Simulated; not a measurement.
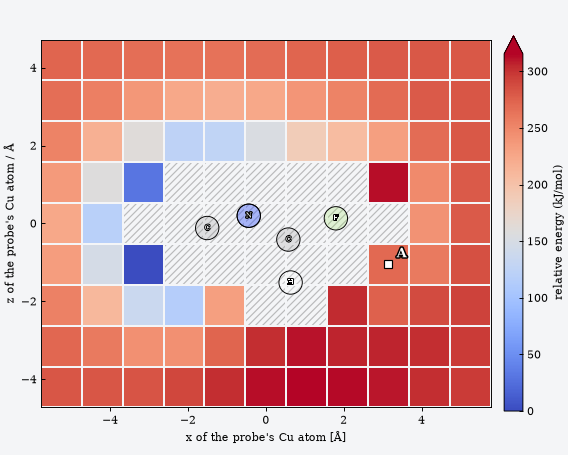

C₂HFN₂ (SMILES FC1N=C=N1) with the probe Cu+. 
- The probe is moved over the plane through the molecule's long axis and the normal of its main plane.
- Coordinates scanned: (1) x of the probe's Cu atom; (2) z of the probe's Cu atom.
- Nothing is relaxed (molecule and probe rigid).
- The grid has 11 × 9 points. At 19 points there is no value (left out of the scan, as a rule where atoms come close).
- Points are written as (first, second).
- All energies are given in kJ/mol relative to the lowest grid point.
- Energies and slopes of some neighbouring points disagree (a jump in structure or state, or too coarse a mesh).
- Theory: RKS PBE-D4/def2-SVP.

Drawn: one coloured cell a grid point, labelled circles for the molecule's atoms, projected on the plane, one colour for all values above the top of the scale, hatched blanks where no value was computed, the point A.

Q: Is A at rest? If not, where is it pushed?

A: A, at (3.15 Å, −1.05 Å), is not a stationary point. The computed force is 2.9 eV/Å in the plane, pointing down and right in the picture (components 2.4 and −1.6 eV/Å).

Cost: the run behind this (7 atoms in its input) took 9.8 min of wall time on one thread of Arm Neoverse V2. Launch command: `dft run input.yaml --threads 1 --pin off --max-ram 2560MiB --backend cpu --events-out ev --progress --plain --runs-dir out`. The host was shared with other jobs. The program was a development build.
